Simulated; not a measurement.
## Run report: LuTe, single-point calculation

LuTe (Fm-3m, 2 atoms in the cell), computed with DFT PBEsol, scalar-relativistic, plane waves, PAW, no spin polarisation.

Figures and captions count atoms from 1; the log counts them from 0 in places.

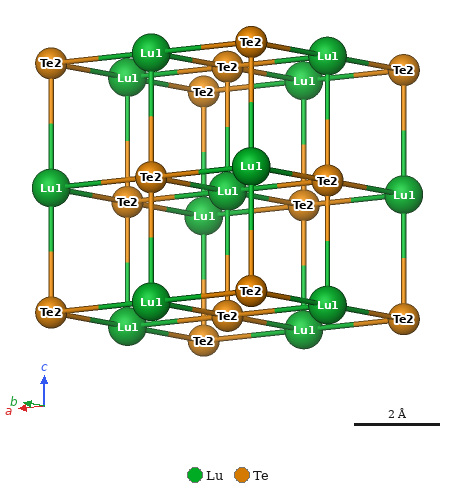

Figure 1. The structure (ball-and-stick view of the cell 4 times as large as that of the calculation, set on its symmetry axes, seen at an oblique angle; atoms are numbered from 1 in the order of the input). An atom can appear more than once, as a periodic image. Near neighbours in the periodic cell (some may lie outside the picture): Lu has 6 Te at 2.98 Å; Te has 6 Lu at 2.98 Å.

**The input**
```yaml
crystal:
  lattice:
    - [0.0, 2.9804994433, 2.9804994433]
    - [2.9804994433, 0.0, 2.9804994433]
    - [2.9804994433, 2.9804994433, 0.0]
  atoms:
    - { symbol: Lu, position: [0.5, 0.5, 0.5] }
    - { symbol: Te, position: [0.0, 0.0, 0.0] }
basis:
  ecutwfc: 420
  ecutrho_ratio: 4
kpoints:
  mp_grid: { grid: [10, 10, 10] }
hamiltonian:
  xc: pbesol
scf:
  occupations: { method: gaussian, width: 0.05 }
output:
  forces: true
  stress: true
  eigenvalues: true
```

Run as:
```bash
dft run input.yaml --threads 4 --pin off --max-ram 9216MiB --backend cpu --events-out ev --progress --plain --runs-dir out
```

**Output**
```
Engine: dft, x86_64-unknown-linux-gnu
Pseudopotentials: kind: paw
Pseudopotential: Lu, paw, valence charge 25, recommended cutoff 420 eV (normal), Lu.paw
Pseudopotential: Te, paw, valence charge 16, recommended cutoff 420 eV (normal), Te.paw
Functional definition: PBEsol
  exchange = pbesol_x
  correlation = pbesol_c
Crystal: 2 atoms, lattice volume = 52.954 Å³
Basis set: ecut = 420 eV, 1037 PW (Γ), exchange–correlation on 60×60×60 points (8 copies of the dense FFT grid, shifted against one another)
Bands: 25, of which v1, the nominal top of the filled ones, is band 21 counted from 1 (20 counted from 0)
Symmetry: 48 space group operations
Space group: Fm-3m (ITA 225), of the structure as read, at distance tolerance 3.8e-5 Å
k-points: 47 of 1000
Non-local potential: Lu, projectors of the file, l = 0: 3, l = 1: 2, l = 2: 2, l = 3: 3
Non-local potential: Te, projectors of the file, l = 0: 2, l = 1: 2, l = 2: 2, l = 3: 2
PAW form: soft (Blöchl's): semilocal exchange-correlation on the pseudo side does not see the compensation charge
PAW frozen core: Lu, regenerated for the run's functional, and the local potential with it (the file was generated under x = pbe(κ = 0.804, μ = 0.2195149727645171), c = pbe(β = 0.06672455060314922))
PAW frozen core: Te, regenerated for the run's functional, and the local potential with it (the file was generated under x = pbe(κ = 0.804, μ = 0.2195149727645171), c = pbe(β = 0.06672455060314922))
PAW one-centre angular grid: Lu, 590 points (default); XC on 64 Gauss nodes
PAW one-centre angular grid: Te, 590 points (default); XC on 64 Gauss nodes
Initial density: superposition of atomic densities (neutral atoms: chi_scale 0, normalization atom), corrected by the library's trained network
Initial wavefunctions: pseudopotential atomic-orbital guess
Functional: x = pbesol(κ = 0.804, μ = 0.12345679012345678), c = pbesol(β = 0.046)
SCF iter   1: F=—  HF=-21515.218420 eV  |F-HF|=—  |Δ(HF+E_count)|=         —  Δρ=2.68e-3  dr2=5.97e-3  ethr=1.77e-3  ⟨swp⟩=6.5  Hψ=5755  notcnv=0
preconditioner: auto → Kerker (q_TF=auto, 2.614 Å⁻¹)  [metal: Δε(μ)=0.023 eV  Ē_g=8.208 eV  σ=0.050 eV  W_gap=0.25  n_scr=14 (ndim 8)  ℏωp=24.5 eV  f_vac=0.000  D(μ)=1.80/eV (n_scr^D=14)]
SCF iter   2: F=—  HF=-21515.214018 eV  |F-HF|=—  |Δ(HF+E_count)|=   4.40e-3  Δρ=1.67e-3  dr2=2.03e-3  ethr=1.46e-5  ⟨swp⟩=3.3  Hψ=3405  notcnv=0  defer=9
SCF iter   3: F=—  HF=-21515.212927 eV  |F-HF|=—  |Δ(HF+E_count)|=   1.09e-3  Δρ=1.24e-3  dr2=1.43e-3  ethr=4.96e-6  ⟨swp⟩=2.4  Hψ=2218  notcnv=0  defer=10
SCF iter   4: F=—  HF=-21515.212658 eV  |F-HF|=—  |Δ(HF+E_count)|=   2.68e-4  Δρ=6.73e-4  dr2=4.33e-4  ethr=3.49e-6  ⟨swp⟩=2.0  Hψ=1357  notcnv=0  defer=10
SCF iter   5: F=—  HF=-21515.212543 eV  |F-HF|=—  |Δ(HF+E_count)|=   1.15e-4  Δρ=1.69e-4  dr2=1.84e-5  ethr=1.06e-6  ⟨swp⟩=2.0  Hψ=1780  notcnv=0  defer=10
SCF iter   6: F=—  HF=-21515.212533 eV  |F-HF|=—  |Δ(HF+E_count)|=   1.01e-5  Δρ=7.80e-5  dr2=5.57e-6  ethr=4.49e-8  ⟨swp⟩=3.0  Hψ=2816  notcnv=0  defer=10
SCF iter   7: F=—  HF=-21515.212533 eV  |F-HF|=—  |Δ(HF+E_count)|=   4.33e-7  Δρ=1.34e-5  dr2=1.21e-7  ethr=1.36e-8  ⟨swp⟩=2.2  Hψ=2137  notcnv=0  defer=10
SCF iter   8: F=-21515.212532 eV  HF=-21515.212532 eV  |F-HF|=5.86e-9  |Δ(HF+E_count)|=   1.28e-7  Δρ=4.76e-6  dr2=1.90e-8  ethr=2.44e-10  ⟨swp⟩=9.8  Hψ=7606  notcnv=0
SCF 1 converged in 8 iterations: F = -21515.212532 eV  dr2 = 1.90e-8
  greatest PAW one-centre occupation: 0.998 electrons in one spin orbital (limit 2), on the Te atom at site 1 (counted from 0), in its partial waves of l = 2
```

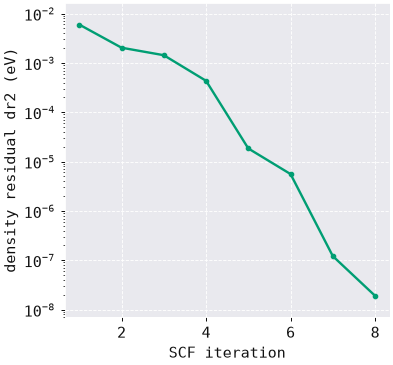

Figure 2. Convergence of the self-consistent field: density residual dr2 against the SCF iteration. The residual falls at every step.

```
SCF converged after 8 iterations
Free energy (F): -21515.212532 eV
Harris-Foulkes:  -21515.212532 eV  (|F-HF|=5.86e-9)
Internal energy: -21515.210253 eV  (E = F + TS)
E sigma→0 (E₀):  -21515.211393 eV
Entropy (-TS):   -0.002279 eV (-1.140 meV/atom)
Fermi energy:    14.920201 eV
--- Per-component energies (eV) ---
  E_band       = -194.717205
  E_kinetic    = 603.382611
  E_local      = -7884.532494  (includes V_loc(G=0)·N_el)
  E_nonlocal   = 274.684880
  E_hartree    = 3604.060355
  E_xc         = -341.799395
  E_vxc        = -364.367335  (∫ρ·V_xc dr)
  E_paw        = -11840.901451  (= ΣΔE_a)
  E_vpaw       = -32.016275  (= ΣTr[D̂ρ^β])
  E_aug_tail   = -0.000110  (compensation charges beyond the density's cutoff)
  E_ewald      = -5931.671631
  E_core_change = 1.566983  (= ΣΔE_core)
  E_smearing   = -0.002279  (= −TS)
  E_closure    = -0.000000  (closes the sum)
  Σ components = -21515.212532   (vs F -21515.212532, Δ=0.00e0)
--- Forces (eV/Å), atoms counted from 1 ---
  atom   1  Lu     0.00000000    -0.00000000    -0.00000000
  atom   2  Te    -0.00000000     0.00000000     0.00000000
  max |Σ_I F_I| component: 1.58e-28 eV/Å
--- Stress (GPa, compression-positive) ---
       -0.403220       0.000000       0.000000
       -0.000000      -0.403220      -0.000000
       -0.000000       0.000000      -0.403220
  P = ⅓ Tr σ = -0.4032 GPa (-4.032 kbar)
--- Band table (eV; the first three rows and the last of 47) ---
  k-point 0: bands = ["-42.5329", "-23.1389", "-23.1389", "-23.1079", "-23.1079", "-23.1079", "-13.2270", "-13.2270", "-13.2270", "1.0346", "8.6121", "8.6121", "8.6121", "8.6829", "8.7043", "8.7043", "8.7043", "12.7672", "12.7672", "12.7672", "14.6647", "14.6647", "14.6647", "15.3999", "15.3999"]
  k-point 1: bands = ["-42.5327", "-23.1390", "-23.1390", "-23.1079", "-23.1078", "-23.1078", "-13.2355", "-13.2269", "-13.2269", "1.1375", "8.6064", "8.6170", "8.6170", "8.6844", "8.7020", "8.7020", "8.7045", "11.8830", "12.3619", "12.3619", "14.8397", "14.8575", "14.8575", "15.9249", "15.9249"]
  k-point 2: bands = ["-42.5323", "-23.1395", "-23.1395", "-23.1077", "-23.1074", "-23.1074", "-13.2578", "-13.2266", "-13.2266", "1.4265", "8.5851", "8.6312", "8.6312", "8.6882", "8.6961", "8.6961", "8.7048", "10.4713", "11.6697", "11.6697", "14.9681", "15.2786", "15.2786", "17.1007", "17.1007"]
  k-point 46: bands = ["-42.5307", "-23.1393", "-23.1381", "-23.1075", "-23.1063", "-23.1049", "-13.2830", "-13.2701", "-13.2535", "2.3353", "8.6326", "8.6487", "8.6646", "8.6828", "8.6843", "8.6920", "8.7067", "9.6011", "9.9822", "10.1028", "15.0973", "15.7861", "16.5826", "17.9526", "17.9891"]
```

**Summary**

```tsv
quantity	value
outcome	converged
space group (tolerance 0.01 Å)	Fm-3m (225)
electrons treated	41
free energy	−21515.2125 eV
Fermi energy	14.920 eV
gap on the k-point mesh	none (metallic)
pressure	−0.40 GPa
largest force (length of the vector)	under 0.001 eV/Å
hardware	4 threads of Intel Xeon @ 2.50GHz (Skylake/Cascade Lake), 12 GiB of memory available, shared host
wall time	2.2 s (CPU time 7.1 s)
peak memory	0.47 GiB
```
